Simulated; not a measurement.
# HfC/BP/TaC: conductance against the thickness of the layer, part 4 of 7

How fast does the current through HfC/BP/TaC fall with each added layer? The lower electrode is HfC rock salt(111), the upper one TaC rock salt(111); the barrier is BP zinc blende(111) (whole bilayers). In the first transport cell, after relaxation, the nearest pair of electrode and barrier is C–P at 2.42 Å, at a slant, at the lower face and C–B at 2.90 Å, at a slant, too long for a bond, at the upper one. A gap without bonds adds to the barrier. All share a net of side 3.217 Å, which strains the lower electrode by -2.2 %, the upper one by +1.6 % and the barrier by +0.0 %, against typed lattice constants near PBE's. The first steps treat the bulk electrodes alone.

PBE DFT, plane waves, PAW files (the session's first sound run).

So far. Step 4 (Relaxation): The largest force component on a free atom ends at 0.016 eV/Å. At one or more of this run's solves the program warned of density in the dipole ramp over its bound, where dipole, forces and levels can be off.

The structure was built from a prototype and need not be the compound's stable phase.

## (5) The open system: T(E)

This step: PBE DFT, plane waves, PAW files; ballistic transmission by layer matching between semi-infinite leads.

System of this step: HfC/BP/TaC. The cell holds 36 atoms: 16 C, 7 Hf, 3 P, 3 B and 7 Ta. Cell: a = 3.217 Å, b = 3.217 Å, c = 60.002 Å, α = 90.0°, β = 90.0°, γ = 120.0°. Regions: left electrode, 15 atoms (8 C and 7 Hf); barrier, 6 atoms (3 P and 3 B); right electrode, 15 atoms (8 C and 7 Ta). Vacuum lies along c.

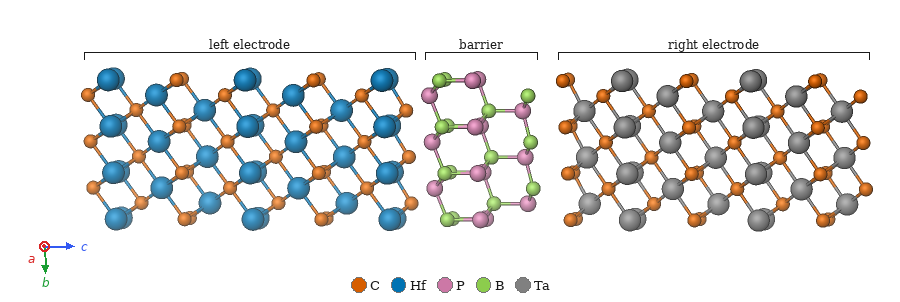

The cell of this step (carbon orange, hafnium blue, phosphorus pink, boron green, tantalum grey). Bonds to atoms that aren't drawn are left out. 1×3×1 cells are drawn. Some periodic images of atoms are drawn too.

The relaxed core is set between ideal electrode layers (this cell holds 6 atomic planes between the electrodes; where that differs from the relaxed slab, whole periods were copied in or cut out without a new relaxation), which the solver continues as semi-infinite leads. A wide energy window on a coarse mesh (12×12) shows where the Fermi level lies against the barrier's bands; the projected density of states shows how far the metals' states reach in.

Input file input.yaml:

```yaml
crystal:
  lattice:
    - [3.217, 0.0, 0.0]
    - [-1.6085, 2.786003724, 0.0]
    - [0.0, 0.0, 60.0024407756]
  atoms:
    - { symbol: C, position: [0.66666667, 0.33333333, 0.1166619209] }
    - { symbol: Hf, position: [0.0, 0.0, 0.1392967489] }
    - { symbol: C, position: [0.33333333, 0.66666667, 0.1619315769] }
    - { symbol: Hf, position: [0.66666667, 0.33333333, 0.1845664049] }
    - { symbol: C, position: [0.0, 0.0, 0.2072012329] }
    - { symbol: Hf, position: [0.33333333, 0.66666667, 0.2298360609] }
    - { symbol: C, position: [0.66666667, 0.33333333, 0.2524708889] }
    - { symbol: Hf, position: [0.0, 0.0, 0.2751057169] }
    - { symbol: C, position: [0.33333333, 0.66666667, 0.2977405449] }
    - { symbol: Hf, position: [0.66666667, 0.33333333, 0.3203753729] }
    - { symbol: C, position: [0.0, 0.0, 0.3430102009] }
    - { symbol: Hf, position: [0.33333333, 0.66666667, 0.3656450289] }
    - { symbol: C, position: [0.66666667, 0.33333333, 0.3882798569] }
    - { symbol: Hf, position: [0.0, 0.0, 0.4109146849] }
    - { symbol: C, position: [0.33333333, 0.66666667, 0.4297617031] }
    - { symbol: P, position: [0.66666667, 0.33333333, 0.4554875449] }
    - { symbol: B, position: [0.0, 0.0, 0.4679500127] }
    - { symbol: P, position: [0.0, 0.0, 0.5008526181] }
    - { symbol: B, position: [0.33333333, 0.66666667, 0.5117059255] }
    - { symbol: P, position: [0.33333333, 0.66666667, 0.5453672087] }
    - { symbol: B, position: [0.66666667, 0.33333333, 0.5532179938] }
    - { symbol: C, position: [0.0, 0.0, 0.5903602877] }
    - { symbol: Ta, position: [0.33333333, 0.66666667, 0.6066223035] }
    - { symbol: C, position: [0.66666667, 0.33333333, 0.6279081324] }
    - { symbol: Ta, position: [0.0, 0.0, 0.6491939613] }
    - { symbol: C, position: [0.33333333, 0.66666667, 0.6704797902] }
    - { symbol: Ta, position: [0.66666667, 0.33333333, 0.6917656191] }
    - { symbol: C, position: [0.0, 0.0, 0.713051448] }
    - { symbol: Ta, position: [0.33333333, 0.66666667, 0.7343372768] }
    - { symbol: C, position: [0.66666667, 0.33333333, 0.7556231057] }
    - { symbol: Ta, position: [0.0, 0.0, 0.7769089346] }
    - { symbol: C, position: [0.33333333, 0.66666667, 0.7981947635] }
    - { symbol: Ta, position: [0.66666667, 0.33333333, 0.8194805924] }
    - { symbol: C, position: [0.0, 0.0, 0.8407664213] }
    - { symbol: Ta, position: [0.33333333, 0.66666667, 0.8620522502] }
    - { symbol: C, position: [0.66666667, 0.33333333, 0.8833380791] }
kpoints:
  mp_grid: { grid: [12, 12, 1] }
scf:
  occupations: { method: fermi_dirac, width: 0.1 }
  max_iter: 150
hamiltonian:
  xc: pbe
output:
  transmission:
    kmesh: [12, 12]
    e_range: [-2.5, 2.5]
    de: 0.1
    leads: [[6, 8], [28, 30]]
  dos: { projected: true, e_range: [-6, 5], de: 0.05 }
  write_potential: true
  write_density: true
  volumetric_format: npy
  elf: true
```

The run is started by

```console
dft run input.yaml --threads 4 --pin off --max-ram 10240MiB --backend cpu --events-out ev --progress --plain --runs-dir out
```

Numbers of over 12 decimals in the logs are rounded to 6 here.

What it wrote:

```text
[...]
Crystal: 36 atoms, lattice volume = 537.776 Å³
Basis set: ecut = 420 eV, 10689 PW (Γ)
Bands: 217, of which v1, the nominal top of the filled ones, is band 181 counted from 1 (180 counted from 0)
Symmetry: 6 space group operations
[...]
k-points: 19 of 144 (time reversal used)
[...]
SCF iter   1: F=—  HF=-186334.560773 eV  |F-HF|=—  |Δ(HF+E_count)|=         —  Δρ=2.54e-2  dr2=6.22e2  ethr=1.77e-3  ⟨swp⟩=7.2  Hψ=18519  notcnv=0  defer=80
[...]
SCF iter  12: F=-186332.750331 eV  HF=-186332.750331 eV  |F-HF|=1.87e-8  |Δ(HF+E_count)|=   1.16e-9  Δρ=6.57e-7  dr2=1.86e-8  ethr=1.00e-12  ⟨swp⟩=11.2  Hψ=45888  notcnv=0
SCF 1 converged in 12 iterations: F = -186332.750331 eV  dr2 = 1.86e-8
[...]
transmission: 101 of 1007 steps passed
transmission: 203 of 1007 steps passed
[...]
transmission: 1007 of 1007 steps passed
WARN: The input density's exchange-correlation potential varies sharply where the density is thin. Do not read a vacuum level from v_tot or v_xc, or from such a field of the output density. On a cell that repeats whose density bears no net charge and no dipole along the vacuum's axis use v_es (v_loc + v_h of the components); under efield.dipole_correction with no amplitude use v_es + v_field, which holds any external [...]
SCF converged after 12 iterations
Free energy (F): -186332.750331 eV
[...]
Internal energy: -186332.346655 eV  (E = F + TS)
E sigma→0 (E₀):  -186332.548493 eV
Entropy (-TS):   -0.403677 eV (-11.213 meV/atom)
Fermi energy:    12.177696 eV
[...]
--- Band table (eV; the first three rows and the last of 19) ---
  k-point 0: bands = [... 177 lower, 12.3254, 12.3254, 12.4376, 12.4456, 12.4456, 12.7366, 12.8110, 12.8110, ... 32 higher]
  k-point 1: bands = [... 177 lower, 12.1338, 12.4226, 12.5856, 12.5870, 12.6061, 12.7495, 12.7607, 12.9007, ... 32 higher]
  k-point 2: bands = [... 177 lower, 11.8742, 12.1326, 12.2522, 12.2553, 12.4583, 12.5607, 12.5941, 12.7395, ... 32 higher]
  k-point 18: bands = [... 177 lower, 11.5774, 11.7156, 11.9777, 12.3416, 12.8684, 12.8732, 12.8749, 13.3133, ... 32 higher]
--- Transmission ---
  basis      : 85 plane waves across, 53 finite elements along
  points     : 19, standing for a mesh of 12 x 12
  energies   : 51 from -2.500000 to 2.500000 eV about the Fermi level, 0.100000 eV apart; the leads are filled to 0.000000 eV, and channels, transmission and decay are at 0.000000 eV
  crystal 0  : Hf1C1, at the sites [6, 8], period 2.7163 Å, over 19.01 Å; its Hamiltonian steps by up to 52.6 meV: too much for a lead, lay more layers or, if its atoms are ordered, name the step of that order
    offset         : up to 0.0000 Å between an atom of the period and one for which it stands
    channels       : 3.125000e-1 a spin
    conductance    : none, the energies end too early or step too widely for 300 K: set another output.transmission.e_range or a lower de, or, where they end at an eighth of basis.ecutwfc, a higher one
    slowest decay  : 0.0714 /Å at (0.1667, 0.0000)
  crystal 1  : C1Ta1, at the sites [28, 30], period 2.5544 Å, over 17.88 Å; its Hamiltonian steps by up to 86.8 meV: too much for a lead, lay more layers or, if its atoms are ordered, name the step of that order
[...]
channels       : 1.291667e0 a spin
[...]
slowest decay  : 0.2378 /Å at (0.3333, 0.3333)
  junction   : crystal 0 to crystal 1, 16.36 to 44.17 Å
    transmission   : 3.065710e-2 a spin
[...]
```

The job ended after 1.9 min (4 threads of Intel Xeon 6975P-C (Granite Rapids), shared host; peak memory 4.1 GiB; 7.4 min of CPU time).

Numbers from this step:

| Property | Result |
| --- | --- |
| free energy | -186332.7503 eV |
| Fermi energy | 12.18 eV |
| level to which the leads are filled | 0 eV from the Fermi level |
| transmission at the Fermi level (a spin, zone mean) | 0.03066 |
| channels of the lower lead | 0.3125 |
| channels of the upper lead | 1.292 |
| potential step in the lower lead | 52.6 meV |
| potential step in the upper lead | 86.8 meV |

One spin. Transmission, zone mean against energy, zero at the Fermi level:

```csv
energy (eV),"transmission, zone mean"
-2.50,0.148
-2.10,0.109
-1.80,0.167
-1.70,0.164
-1.30,0.209
-1.00,0.104
-0.60,0.0214
-0.20,0.0265
0.00,0.0307
0.20,0.104
0.60,0.0952
1.00,0.236
1.30,0.179
1.40,0.201
1.70,0.153
2.10,0.0815
2.50,0.0463
```

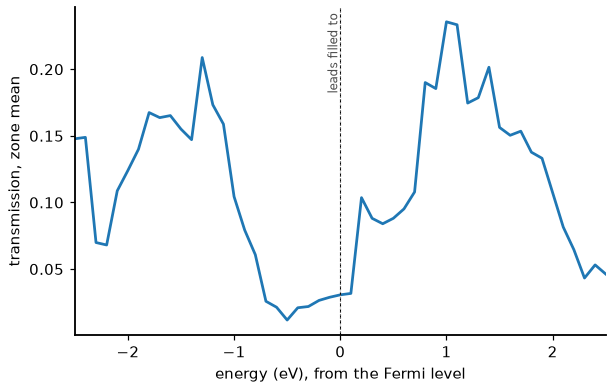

Transmission, zone mean, plotted against energy.

One spin. Table of open channels, zone mean by energy, zero at the Fermi level:

| energy (eV) | lower lead | upper lead |
| --- | --- | --- |
| -2.50 | 1.77 | 0.625 |
| -2.20 | 1.94 | 0.333 |
| -1.90 | 1.58 | 0.417 |
| -1.60 | 1.42 | 0.583 |
| -1.30 | 1.12 | 0.861 |
| -1.00 | 0.958 | 0.986 |
| -0.70 | 0.708 | 1.05 |
| -0.40 | 0.5 | 1.24 |
| -0.10 | 0.396 | 1.25 |
| 0.00 | 0.312 | 1.29 |
| 0.10 | 0.25 | 1.38 |
| 0.40 | 0.5 | 1.33 |
| 0.70 | 0.542 | 1.64 |
| 1.00 | 0.743 | 1.81 |
| 1.30 | 0.944 | 1.85 |
| 1.60 | 0.917 | 1.85 |
| 1.90 | 1.21 | 2.10 |
| 2.20 | 1.25 | 2.51 |
| 2.50 | 1.25 | 2.39 |

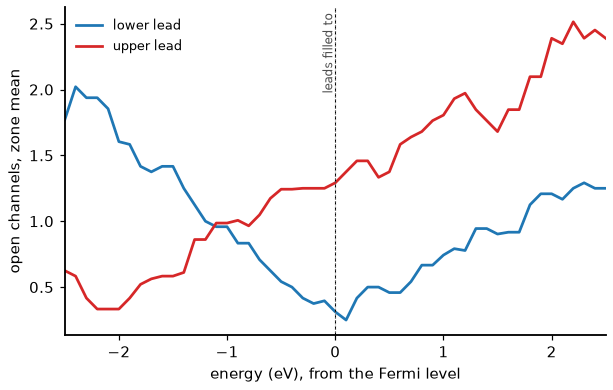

Open channels, zone mean, plotted against energy.

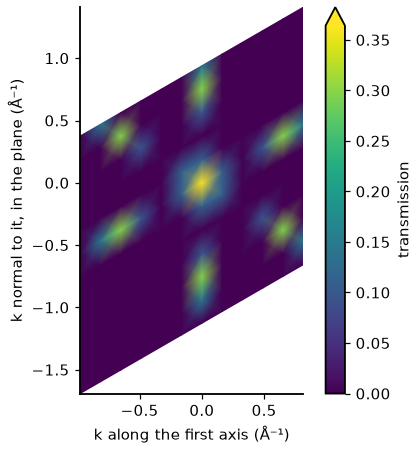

Transmission over k1 and k2. At 0.0000 eV from the Fermi level.

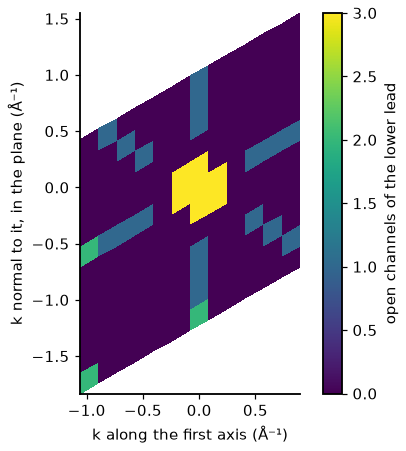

Open channels of the lower lead over k1 and k2. At 0.0000 eV from the Fermi level.

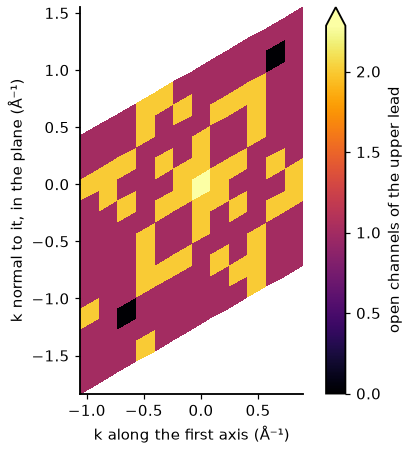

Open channels of the upper lead over k1 and k2. At 0.0000 eV from the Fermi level.

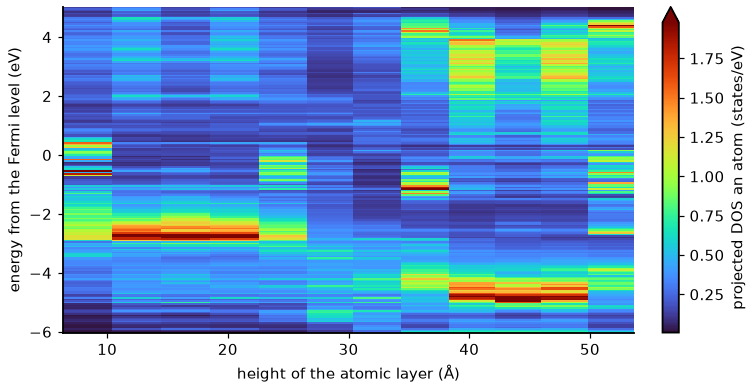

Projected DOS an atom over height of the atomic layer and energy from the Fermi level. Layers: C Hf C Hf C Hf C Hf C Hf C Hf C Hf C P B P B P B C Ta C Ta C Ta C Ta C Ta C Ta C Ta C; projections on atoms miss part of the total, and the computed bands can run out at the top of the range; a column is the mean of 3 neighbouring layers, the last of those left over.

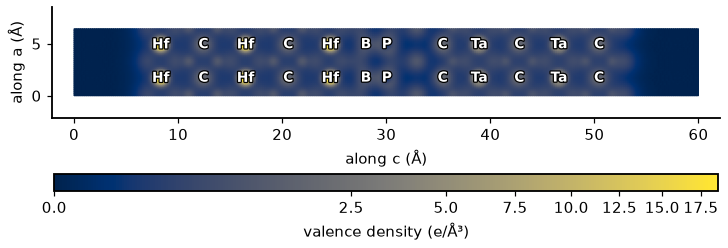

Valence density in the ca plane at fractional y = 0.000, with atoms of Hf and C and B and P and Ta within 0.2 Å of it. It is the smooth field of the valence electrons, not physical close to the nuclei. The map starts off the cell's origin, so that atoms lie inside it. The colour scale is stretched toward low values.

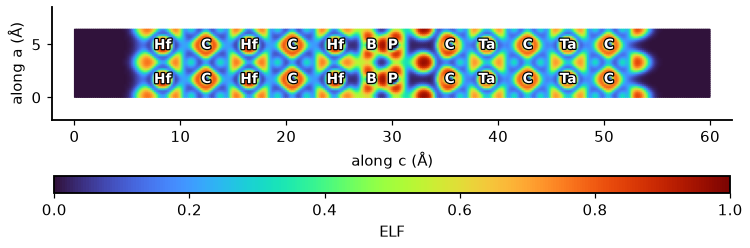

ELF in the ca plane at fractional y = 0.000, with atoms of Hf and C and B and P and Ta within 0.2 Å of it. It is the smooth field of the valence electrons, not physical close to the nuclei. The map starts off the cell's origin, so that atoms lie inside it.

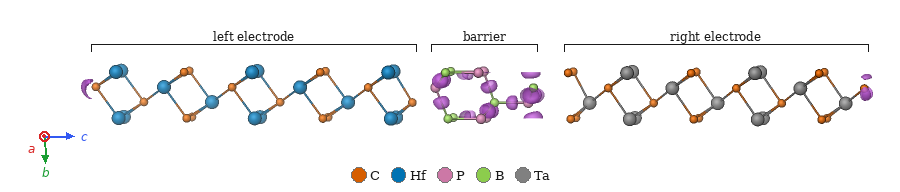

Surface of ELF = 0.85. Bonds to atoms that aren't drawn are left out.

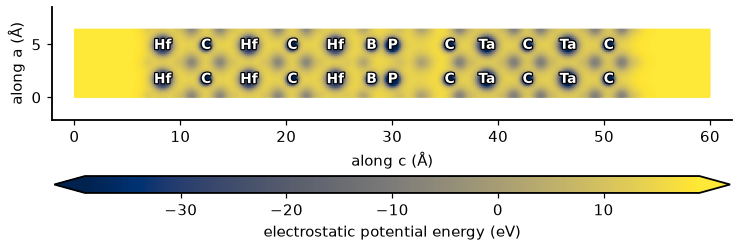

Electrostatic potential energy in the ca plane at fractional y = 0.000, with atoms of Hf and C and B and P and Ta within 0.2 Å of it. With pseudopotentials it is smooth inside the atoms' cores, unlike the true potential. The map starts off the cell's origin, so that atoms lie inside it.

At the Fermi level the transmission is 0.031, as a zone mean for one spin on this coarse mesh. At the Fermi level the layers of this cell's barrier hold from 0.019 to 0.29 states an eV and atom. In the worse lead the potential repeats within 87 meV, which the program flags as too much for a lead, so G carries that doubt.

(Continued in part 5 of 7.)

[Logs are printed without paths, hosts, clocks, repeated set-up lines and the standing remarks that a program may print on its own settings, such as how far it seeks lower states.]

[Hosts, paths, dates, database ids (printed as entryN), source tags and the programs' standing remarks are cut or masked in the printed files.]
